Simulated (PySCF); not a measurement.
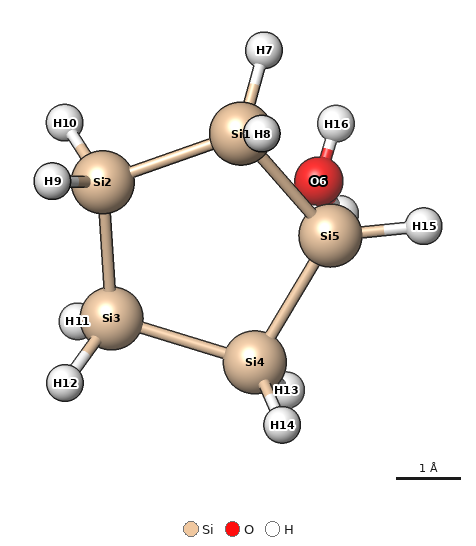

The starting structure (ball-and-stick view, seen at a tilt; atoms are numbered from 1 in the order of the input). Sticks are drawn by distance; a stretched bond gets none, so the picture shows separate pieces. Bond lengths as drawn: H–O 0.95 to 0.97 Å, H–Si 1.43 to 1.51 Å and Si–Si 2.35 to 2.39 Å.

**Geometry relaxation of Si$_{5}$H$_{11}$O (charge +1)**

- system: Si$_{5}$H$_{11}$O, charge +1
- method: PBE0-D3(BJ)/def2-SVP geometry optimisation, gas phase (PySCF 2.14.0)

**Output**
```
step   0  E = -1527.85997860  max force = 0.032393
step   1  E = -1527.87494136  max force = 0.010088
step   2  E = -1527.86741061  max force = 0.021394
step   3  E = -1527.87397126  max force = 0.015971
step   4  E = -1527.87654168  max force = 0.005283
step   5  E = -1527.87668014  max force = 0.004239
step   6  E = -1527.87696707  max force = 0.002687
step   7  E = -1527.87703225  max force = 0.003698
step   8  E = -1527.87717152  max force = 0.000753
step   9  E = -1527.87724487  max force = 0.001000
step  10  E = -1527.87729058  max force = 0.000968
step  11  E = -1527.87733781  max force = 0.000752
step  12  E = -1527.87739181  max force = 0.000772
step  13  E = -1527.87746026  max force = 0.000680
step  14  E = -1527.87752192  max force = 0.000760
step  15  E = -1527.87757076  max force = 0.000589
step  16  E = -1527.87761628  max force = 0.000861
step  17  E = -1527.87765750  max force = 0.000802
step  18  E = -1527.87770117  max force = 0.000675
step  19  E = -1527.87774151  max force = 0.000488
step  20  E = -1527.87777467  max force = 0.000447
step  21  E = -1527.87779488  max force = 0.000417
step  22  E = -1527.87780363  max force = 0.000248
optimisation converged
```

**Trajectory as extended XYZ (Å, eV, eV/Å), 13 of the 23 frames kept, from step=0 to step=22**
```
17
Properties=species:S:1:pos:R:3:forces:R:3 step=0 energy=-41575.18766
Si   -0.0495   -2.0895   -0.1862   -0.3000   0.8882  -0.1935
Si    0.5986   -0.7308   -2.0257   -0.1341   0.0379   0.6730
Si    1.1785    1.4133   -1.2488    0.5353  -0.2512   0.3771
Si    0.9500    1.4963    1.1059   -1.3181   0.0259  -0.3462
Si   -0.1941   -0.5444    1.6074   -1.2039   0.7492  -0.6546
O    -2.1948    0.2392    1.0216    1.6657   0.0799   0.0677
H    -1.3586   -2.7443   -0.3128   -0.4993  -0.0945  -0.0480
H     0.9042   -3.0898    0.2113    0.8541  -0.6786   0.2970
H     1.7010   -1.3882   -2.7038    0.7049  -0.3241  -0.2600
H    -0.5138   -0.6610   -2.9627   -0.6453   0.1038  -0.3531
H     0.3475    2.4549   -1.8267   -0.6152   0.4734  -0.2625
H     2.5879    1.7691   -1.5562    0.1768  -0.1204  -0.0051
H     0.0824    2.6132    1.6300   -0.0006  -0.2060  -0.1451
H     2.1406    1.4903    1.8969    1.1837  -0.1053   0.5820
H    -0.7557   -0.8801    2.9382    0.2185  -0.1386   0.2241
H    -2.9148   -0.3856    0.9701   -0.5981  -0.5002  -0.0184
H    -2.5189    1.0374    1.4615   -0.0245   0.0605   0.0655
17
Properties=species:S:1:pos:R:3:forces:R:3 step=2 energy=-41575.38990
Si   -0.0534   -2.1004   -0.1351   -0.1626  -0.0023  -0.0969
Si    0.5675   -0.7457   -1.9709   -0.0170   0.0111  -0.0309
Si    1.1630    1.4108   -1.1807   -0.0003   0.0307  -0.0131
Si    0.9222    1.4708    1.1709   -0.1153   0.1228  -0.0317
Si   -0.2139   -0.5402    1.6167   -0.9925   0.4741  -0.3105
O    -2.1856    0.2648    0.9734    1.1001  -0.5521   0.3054
H    -1.4079   -2.7341   -0.2426    0.0696   0.0224  -0.0056
H     0.9705   -3.1056    0.2606    0.0569  -0.0153   0.0671
H     1.7182   -1.4004   -2.6560    0.0185   0.0044   0.0003
H    -0.6044   -0.6439   -2.8910   -0.0014   0.0044   0.0320
H     0.2501    2.4405   -1.7609   -0.0122  -0.0286   0.0134
H     2.5832    1.7296   -1.5046    0.0100  -0.0196  -0.0073
H     0.0262    2.5609    1.6812    0.0603  -0.0611  -0.0276
H     2.2022    1.4420    1.9290    0.0536  -0.0467   0.0452
H    -0.6117   -0.9351    2.9972   -0.0522  -0.0007   0.0282
H    -2.9057   -0.3865    0.9087    0.0330   0.2380   0.0664
H    -2.5143    1.0684    1.4110   -0.0483  -0.1816  -0.0343
17
Properties=species:S:1:pos:R:3:forces:R:3 step=4 energy=-41575.63837
Si   -0.1257   -2.0610   -0.1510    0.0145  -0.0515   0.0049
Si    0.5166   -0.7223   -1.9900    0.0102  -0.0187  -0.0367
Si    1.1133    1.4339   -1.2015    0.0196   0.0369  -0.0097
Si    0.8480    1.4940    1.1465    0.0496   0.0199   0.0542
Si   -0.3769   -0.4688    1.5573   -0.2717   0.1405  -0.0076
O    -2.1082    0.2249    1.0094    0.1383  -0.1282   0.0352
H    -1.4620   -2.7226   -0.2851    0.0155  -0.0011  -0.0277
H     0.9103   -3.0413    0.2905   -0.0175   0.0438   0.0159
H     1.6806   -1.3799   -2.6520   -0.0055   0.0124  -0.0067
H    -0.6435   -0.6294   -2.9258   -0.0001   0.0136   0.0208
H     0.2168    2.4725   -1.7918   -0.0108  -0.0288   0.0024
H     2.5414    1.7322   -1.5104    0.0019  -0.0047  -0.0147
H    -0.0142    2.6116    1.6503    0.0283  -0.0086  -0.0246
H     2.1214    1.4151    1.9228   -0.0436  -0.0236  -0.0239
H    -0.7784   -0.8613    2.9354    0.0940  -0.0533   0.0656
H    -2.8445   -0.4045    0.9261   -0.0384  -0.0105  -0.0492
H    -2.4463    1.0356    1.4259    0.0155   0.0618   0.0019
17
Properties=species:S:1:pos:R:3:forces:R:3 step=6 energy=-41575.64994
Si   -0.1184   -2.0550   -0.1427   -0.0378   0.0109  -0.0278
Si    0.5121   -0.7204   -1.9912    0.0294  -0.0202   0.0063
Si    1.1100    1.4346   -1.2045    0.0332   0.0008   0.0157
Si    0.8489    1.4833    1.1460   -0.0032  -0.0079  -0.0013
Si   -0.4104   -0.4606    1.5596    0.1382   0.0322   0.0455
O    -2.1100    0.2219    1.0250   -0.1370  -0.0760   0.0239
H    -1.4397   -2.7412   -0.2943    0.0095  -0.0212  -0.0207
H     0.9315   -3.0082    0.3183    0.0039   0.0154   0.0260
H     1.6774   -1.3696   -2.6584   -0.0115  -0.0026  -0.0152
H    -0.6533   -0.6280   -2.9193   -0.0115   0.0051   0.0096
H     0.2082    2.4695   -1.7909   -0.0129  -0.0066   0.0012
H     2.5375    1.7268   -1.5233   -0.0079   0.0118  -0.0071
H     0.0164    2.6208    1.6495    0.0153   0.0175  -0.0016
H     2.1191    1.3671    1.9183   -0.0046  -0.0176   0.0008
H    -0.7398   -0.8780    2.9525   -0.0017   0.0018  -0.0097
H    -2.8478   -0.4034    0.9141   -0.0216   0.0341  -0.0378
H    -2.4523    1.0444    1.4170    0.0202   0.0223  -0.0077
17
Properties=species:S:1:pos:R:3:forces:R:3 step=7 energy=-41575.65172
Si   -0.1007   -2.0534   -0.1465   -0.0374   0.0045  -0.0423
Si    0.5269   -0.7209   -1.9959    0.0338  -0.0053   0.0044
Si    1.1280    1.4364   -1.2113    0.0270  -0.0153  -0.0015
Si    0.8739    1.4886    1.1391   -0.0433   0.0539  -0.0382
Si   -0.3870   -0.4507    1.5470   -0.1902  -0.0142   0.0783
O    -2.1286    0.2104    1.0407    0.1108   0.0183   0.0101
H    -1.4192   -2.7443   -0.3036    0.0172  -0.0100  -0.0026
H     0.9489   -3.0010    0.3267    0.0106   0.0154   0.0154
H     1.6855   -1.3711   -2.6730   -0.0066  -0.0007  -0.0182
H    -0.6467   -0.6254   -2.9136   -0.0060   0.0071   0.0073
H     0.2166    2.4663   -1.7923   -0.0075  -0.0054   0.0020
H     2.5517    1.7339   -1.5391    0.0007   0.0145  -0.0114
H     0.0493    2.6331    1.6410    0.0243   0.0039   0.0003
H     2.1408    1.3600    1.9146   -0.0010  -0.0293   0.0029
H    -0.7219   -0.8647    2.9390    0.0452  -0.0127   0.0089
H    -2.8752   -0.4003    0.9133    0.0236  -0.0040   0.0016
H    -2.4590    1.0430    1.4208   -0.0011  -0.0208  -0.0170
17
Properties=species:S:1:pos:R:3:forces:R:3 step=9 energy=-41575.65750
Si   -0.0947   -2.0476   -0.1421   -0.0301   0.0140  -0.0124
Si    0.5294   -0.7227   -1.9980    0.0227   0.0025   0.0106
Si    1.1315    1.4335   -1.2157    0.0138  -0.0194   0.0025
Si    0.8741    1.4784    1.1343   -0.0291   0.0075  -0.0111
Si   -0.4103   -0.4485    1.5552    0.0514  -0.0029   0.0028
O    -2.1324    0.2120    1.0547   -0.0258  -0.0076  -0.0122
H    -1.3932   -2.7710   -0.3128    0.0088  -0.0144   0.0031
H     0.9710   -2.9654    0.3544    0.0099   0.0059   0.0084
H     1.6794   -1.3715   -2.6908   -0.0113  -0.0099  -0.0082
H    -0.6549   -0.6242   -2.9020   -0.0049   0.0057   0.0037
H     0.2097    2.4584   -1.7892   -0.0051  -0.0025  -0.0013
H     2.5512    1.7398   -1.5539   -0.0042   0.0156   0.0022
H     0.0867    2.6455    1.6414    0.0136   0.0035   0.0095
H     2.1383    1.3074    1.9066    0.0074  -0.0120   0.0005
H    -0.7022   -0.8744    2.9531   -0.0170   0.0067  -0.0049
H    -2.8748   -0.3985    0.9041   -0.0004   0.0090   0.0023
H    -2.4707    1.0501    1.4144    0.0001  -0.0018   0.0044
17
Properties=species:S:1:pos:R:3:forces:R:3 step=11 energy=-41575.66003
Si   -0.0765   -2.0425   -0.1343    0.0059  -0.0102   0.0161
Si    0.5399   -0.7278   -1.9985   -0.0063   0.0044  -0.0014
Si    1.1459    1.4280   -1.2216   -0.0074   0.0000  -0.0026
Si    0.8908    1.4687    1.1275    0.0068  -0.0047   0.0173
Si   -0.4201   -0.4391    1.5541    0.0308   0.0006  -0.0248
O    -2.1466    0.2129    1.0643   -0.0032   0.0150  -0.0387
H    -1.3453   -2.8142   -0.3092    0.0012  -0.0057   0.0077
H     1.0135   -2.9156    0.3930    0.0048   0.0059  -0.0066
H     1.6663   -1.3871   -2.7193   -0.0037  -0.0066   0.0033
H    -0.6634   -0.6185   -2.8768    0.0011   0.0066   0.0013
H     0.2041    2.4416   -1.7842   -0.0012  -0.0053  -0.0042
H     2.5566    1.7600   -1.5717    0.0000   0.0032   0.0071
H     0.1575    2.6616    1.6526    0.0030  -0.0014   0.0090
H     2.1525    1.2366    1.8908    0.0023  -0.0012  -0.0099
H    -0.7031   -0.8636    2.9537   -0.0160   0.0034   0.0017
H    -2.8874   -0.3937    0.8946   -0.0107  -0.0060   0.0105
H    -2.4873    1.0551    1.4108   -0.0073   0.0020   0.0143
17
Properties=species:S:1:pos:R:3:forces:R:3 step=13 energy=-41575.66336
Si   -0.0409   -2.0453   -0.0998    0.0265  -0.0295   0.0222
Si    0.5372   -0.7403   -1.9816   -0.0349  -0.0110  -0.0135
Si    1.1516    1.4154   -1.2148   -0.0190   0.0350   0.0010
Si    0.9237    1.4444    1.1362    0.0313  -0.0039   0.0278
Si   -0.4393   -0.4247    1.5564   -0.0271  -0.0007  -0.0063
O    -2.1620    0.2284    1.0382    0.0321   0.0235  -0.0301
H    -1.2557   -2.9013   -0.2570   -0.0028   0.0047  -0.0004
H     1.0999   -2.8325    0.4579   -0.0008   0.0085  -0.0094
H     1.6248   -1.4187   -2.7422    0.0113   0.0107   0.0079
H    -0.6940   -0.6125   -2.8188    0.0024  -0.0001   0.0018
H     0.1816    2.4113   -1.7626    0.0006  -0.0044   0.0003
H     2.5488    1.7849   -1.5797    0.0052  -0.0193  -0.0020
H     0.2817    2.6662    1.7090   -0.0044  -0.0022  -0.0031
H     2.1869    1.1131    1.8627   -0.0058   0.0011  -0.0121
H    -0.7560   -0.8314    2.9537   -0.0017  -0.0025   0.0071
H    -2.9010   -0.3821    0.8751   -0.0070  -0.0123   0.0047
H    -2.5079    1.0621    1.4000   -0.0058   0.0023   0.0041
17
Properties=species:S:1:pos:R:3:forces:R:3 step=15 energy=-41575.66637
Si   -0.0118   -2.0574   -0.0521   -0.0018  -0.0131   0.0001
Si    0.5059   -0.7515   -1.9504   -0.0151  -0.0087  -0.0051
Si    1.1289    1.4055   -1.1915   -0.0070   0.0194   0.0029
Si    0.9497    1.4152    1.1639    0.0077   0.0057   0.0082
Si   -0.4613   -0.4193    1.5717   -0.0088  -0.0018   0.0095
O    -2.1618    0.2500    0.9896    0.0177  -0.0119   0.0303
H    -1.1807   -2.9776   -0.1863    0.0002   0.0037  -0.0038
H     1.1747   -2.7687    0.5116    0.0011   0.0047   0.0021
H     1.5780   -1.4259   -2.7363    0.0082   0.0143   0.0005
H    -0.7447   -0.6229   -2.7578   -0.0039  -0.0087   0.0033
H     0.1451    2.3964   -1.7226   -0.0003   0.0044   0.0080
H     2.5192    1.7794   -1.5777    0.0009  -0.0165  -0.0088
H     0.3768    2.6506    1.7771   -0.0030  -0.0010  -0.0059
H     2.2167    1.0117    1.8453   -0.0016  -0.0030  -0.0010
H    -0.8320   -0.8036    2.9628   -0.0031   0.0009   0.0000
H    -2.8994   -0.3696    0.8513    0.0054   0.0078  -0.0176
H    -2.5128    1.0701    1.3785    0.0037   0.0039  -0.0226
17
Properties=species:S:1:pos:R:3:forces:R:3 step=16 energy=-41575.66761
Si   -0.0063   -2.0643   -0.0343   -0.0160   0.0033  -0.0104
Si    0.4847   -0.7538   -1.9368    0.0055   0.0036   0.0052
Si    1.1105    1.4041   -1.1791   -0.0001  -0.0078   0.0011
Si    0.9551    1.4053    1.1782   -0.0080   0.0063  -0.0054
Si   -0.4670   -0.4218    1.5826    0.0191  -0.0036   0.0106
O    -2.1553    0.2549    0.9760   -0.0098  -0.0239   0.0443
H    -1.1653   -2.9973   -0.1637    0.0019  -0.0007   0.0013
H     1.1924   -2.7572    0.5254    0.0033   0.0000   0.0052
H     1.5612   -1.4142   -2.7286   -0.0016   0.0057  -0.0040
H    -0.7715   -0.6344   -2.7364   -0.0060  -0.0084   0.0021
H     0.1265    2.3997   -1.7000   -0.0005   0.0078   0.0074
H     2.5002    1.7657   -1.5794   -0.0034  -0.0026  -0.0058
H     0.3947    2.6426    1.7988   -0.0010  -0.0013   0.0003
H     2.2247    0.9887    1.8455    0.0038  -0.0025   0.0036
H    -0.8555   -0.7994    2.9709   -0.0067   0.0035  -0.0039
H    -2.8936   -0.3647    0.8396    0.0099   0.0151  -0.0244
H    -2.5079    1.0750    1.3640    0.0096   0.0054  -0.0273
17
Properties=species:S:1:pos:R:3:forces:R:3 step=18 energy=-41575.66992
Si    0.0071   -2.0792    0.0102   -0.0072   0.0196  -0.0068
Si    0.4317   -0.7595   -1.9017    0.0207   0.0177   0.0132
Si    1.0659    1.3986   -1.1486    0.0025  -0.0347  -0.0024
Si    0.9698    1.3801    1.2117   -0.0101  -0.0072  -0.0138
Si   -0.4747   -0.4302    1.6148    0.0181   0.0001  -0.0020
O    -2.1395    0.2589    0.9601   -0.0179  -0.0177   0.0306
H    -1.1221   -3.0488   -0.1045    0.0005  -0.0054   0.0099
H     1.2360   -2.7226    0.5636    0.0007  -0.0087  -0.0016
H     1.5040   -1.3902   -2.7231   -0.0152  -0.0127  -0.0056
H    -0.8467   -0.6617   -2.6683   -0.0038   0.0022  -0.0009
H     0.0738    2.4045   -1.6332   -0.0008   0.0042  -0.0012
H     2.4466    1.7455   -1.5909   -0.0061   0.0197   0.0053
H     0.4476    2.6228    1.8531   -0.0001  -0.0021   0.0101
H     2.2439    0.9254    1.8446    0.0063   0.0071   0.0038
H    -0.8984   -0.7916    2.9968   -0.0064   0.0033  -0.0035
H    -2.8819   -0.3494    0.7991    0.0083   0.0094  -0.0178
H    -2.4926    1.0923    1.3173    0.0106   0.0053  -0.0173
17
Properties=species:S:1:pos:R:3:forces:R:3 step=20 energy=-41575.67192
Si    0.0180   -2.0945    0.0600    0.0174  -0.0017   0.0120
Si    0.3740   -0.7673   -1.8600    0.0029   0.0012   0.0000
Si    1.0189    1.3890   -1.1134    0.0020  -0.0057  -0.0013
Si    0.9832    1.3530    1.2479    0.0126  -0.0107   0.0072
Si   -0.4786   -0.4411    1.6536   -0.0230   0.0067  -0.0103
O    -2.1203    0.2588    0.9504    0.0173   0.0027   0.0001
H    -1.0806   -3.1007   -0.0291   -0.0032   0.0011   0.0016
H     1.2757   -2.6947    0.5985   -0.0043  -0.0046  -0.0088
H     1.4146   -1.3886   -2.7275   -0.0086  -0.0101  -0.0008
H    -0.9340   -0.6757   -2.5774   -0.0002   0.0127   0.0011
H     0.0075    2.3952   -1.5573   -0.0048  -0.0075  -0.0072
H     2.3818    1.7533   -1.5947   -0.0013   0.0117   0.0071
H     0.4989    2.5966    1.9163   -0.0028  -0.0007   0.0010
H     2.2643    0.8689    1.8450   -0.0012   0.0094  -0.0032
H    -0.9407   -0.7834    3.0274    0.0017  -0.0021   0.0029
H    -2.8659   -0.3314    0.7465   -0.0030  -0.0044  -0.0006
H    -2.4675    1.1135    1.2585   -0.0014   0.0020  -0.0007
17
Properties=species:S:1:pos:R:3:forces:R:3 step=22 energy=-41575.67271
Si    0.0177   -2.1042    0.0829    0.0088  -0.0094   0.0069
Si    0.3461   -0.7718   -1.8386   -0.0028  -0.0087  -0.0035
Si    0.9982    1.3830   -1.0949    0.0035   0.0105   0.0019
Si    0.9859    1.3434    1.2670    0.0094  -0.0014   0.0088
Si   -0.4794   -0.4475    1.6722   -0.0128   0.0037  -0.0022
O    -2.1066    0.2590    0.9435    0.0106   0.0033  -0.0073
H    -1.0777   -3.1150    0.0053   -0.0032   0.0039  -0.0047
H     1.2834   -2.7016    0.6043   -0.0016   0.0022  -0.0015
H     1.3608   -1.4007   -2.7307    0.0000   0.0023  -0.0008
H    -0.9756   -0.6657   -2.5289   -0.0013   0.0048   0.0032
H    -0.0294    2.3786   -1.5268   -0.0035  -0.0047  -0.0014
H     2.3508    1.7692   -1.5874    0.0004  -0.0029  -0.0007
H     0.5042    2.5846    1.9420   -0.0032   0.0012  -0.0054
H     2.2743    0.8646    1.8515   -0.0021  -0.0001  -0.0021
H    -0.9603   -0.7811    3.0417    0.0018  -0.0015   0.0015
H    -2.8529   -0.3244    0.7234   -0.0020  -0.0029   0.0037
H    -2.4505    1.1222    1.2307   -0.0021  -0.0004   0.0035
```

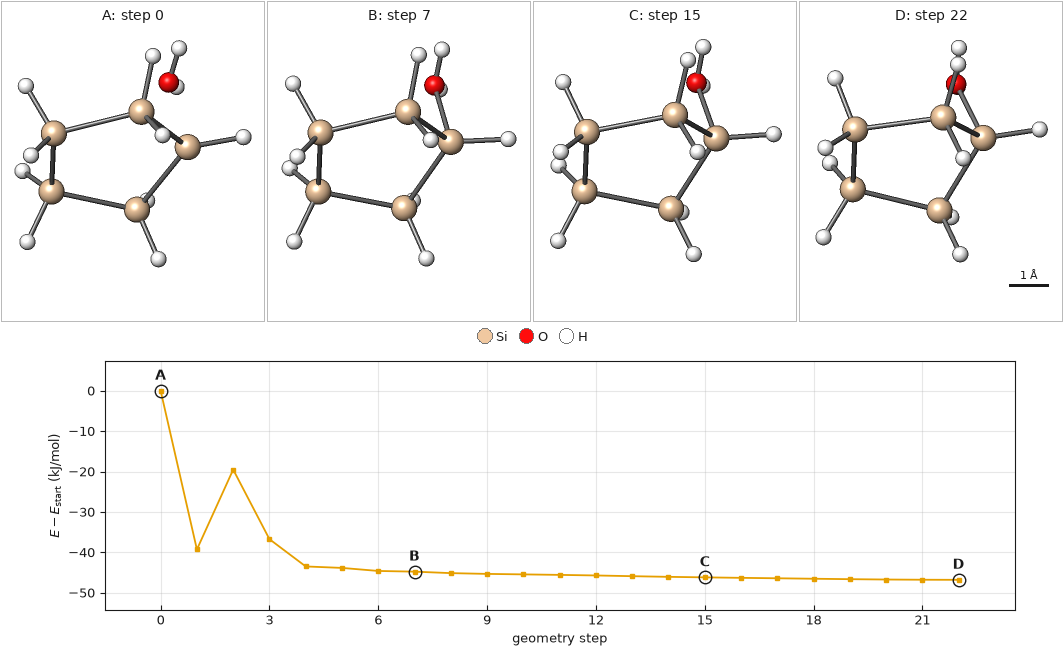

Frames of the relaxation (ball-and-stick view, seen at a tilt) above the curves, on which the letters mark them (steps are counted from 0).

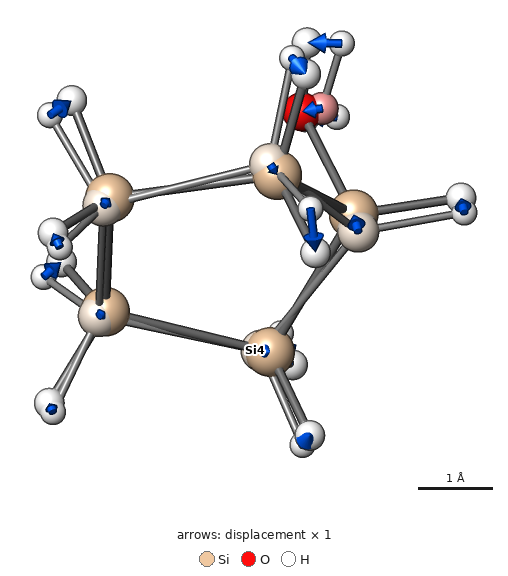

Start (faint) and end (solid) with the displacements as blue arrows, at true length (ball-and-stick view, seen at a tilt). The two geometries are laid on each other by the best rigid fit. The atom that moves furthest after the best rigid fit is H8 (0.66 Å). Largest moves by element: H 0.66 Å, Si 0.32 Å, O 0.29 Å. Distances before and after: Si5–O6 2.227 → 1.918 Å, Si4–H14 1.429 → 1.494 Å, Si1–H8 1.438 → 1.494 Å, Si4–Si5 2.393 → 2.349 Å. Among the angles that change: Si3–Si4–H14 118.0° → 113.1°, Si1–Si5–Si4 111.6° → 106.8°, H13–Si4–H14 106.9° → 111.6°. Over 22 geometry steps the energy falls by 46.8 kJ/mol. Largest force component: 1.7 eV/Å at the start, 0.013 eV/Å at the end. (Atoms are counted from 1 in the order of the input.)

The run was set up as follows.

**Input file**
```
{"job": {"xc": "PBE0", "basis": "def2-SVP", "d3": "d3bj", "grid": 2, "kind": "geom", "shake": 0.01}, "charge": 1, "multiplicity": 1}
Si    -0.049490    -2.089488    -0.186225
Si     0.598604    -0.730847    -2.025688
Si     1.178496     1.413322    -1.248790
Si     0.950019     1.496252     1.105868
Si    -0.194152    -0.544413     1.607405
O     -2.194814     0.239170     1.021641
H     -1.358649    -2.744273    -0.312825
H      0.904234    -3.089790     0.211301
H      1.701034    -1.388202    -2.703787
H     -0.513821    -0.661015    -2.962645
H      0.347484     2.454895    -1.826691
H      2.587887     1.769113    -1.556171
H      0.082377     2.613161     1.629951
H      2.140604     1.490289     1.896858
H     -0.755688    -0.880139     2.938226
H     -2.914783    -0.385593     0.970135
H     -2.518855     1.037358     1.461528
```

The first line tells a small driver script what to run in PySCF; the rest is the geometry in Å.

Run as:
```bash
OMP_NUM_THREADS=1 python <driver script> task.json out
```

**Summary**

- outcome: converged
- total energy: −1527.877804 hartree
- point group: C1
- hardware: 1 CPU thread, shared host
- wall time: 8.4 min
- peak memory: 0.83 GiB

Hardware used: one thread of Intel Xeon Platinum 8175M. The machine was shared with other jobs.
